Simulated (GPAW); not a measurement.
# Re chain with two Cu atoms in line: one junction, four ways to compute it

The conductance of a Re chain with two Cu atoms in line at zero bias, for electrons of each energy, on one geometry (GPAW), by PBE and DZP basis; PBE and SZP basis; PBE and SZ basis; LDA and DZP basis. SZ, SZP and DZP are atomic-orbital bases of growing size. The atoms stand where they were built, without relaxation. Spin–orbit coupling is left out. Both spins are treated alike.

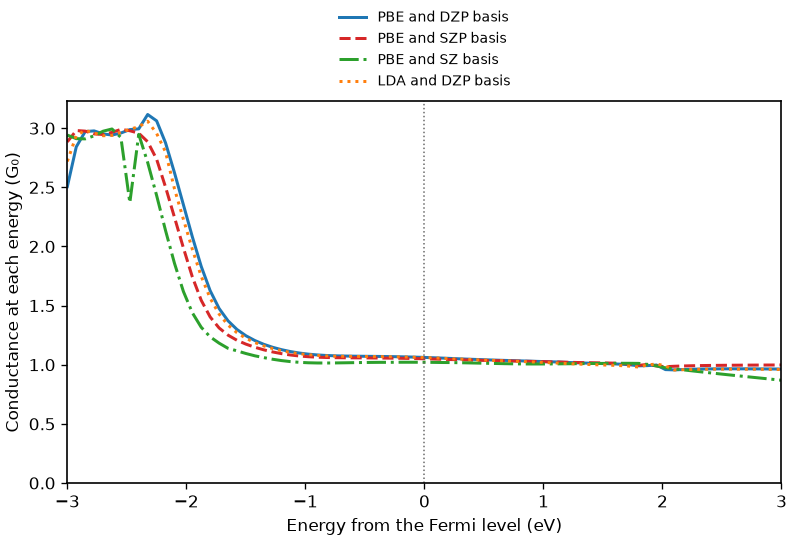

```
              run  conductance at the Fermi level (G₀ = 2e²/h)
PBE and DZP basis                                         1.06
PBE and SZP basis                                         1.05
 PBE and SZ basis                                         1.02
LDA and DZP basis                                         1.06
```

At the Fermi level the conductances lie within 5 % of each other. The largest difference from the first one anywhere in the window is 0.77 G₀. Peaks and dips narrower than the step between energies can be missed or misdrawn.

Measured cost of this study's runs, whether or not they are used above (GPAW, transmission, CuRe7, 16 atoms, k-mesh 1×1×2, transverse mesh 1×1), all on 1 thread of Intel Xeon Platinum 8488C (Sapphire Rapids), shared host:

| level | basis | wall time |
| --- | --- | --- |
| PBE, LCAO | dzp | 3.2 min |
| PBE, LCAO | szp(dzp) | 2.2 min |
| PBE, LCAO | sz(dzp) | 1.7 min |
| LDA, LCAO | dzp | 2.9 min |
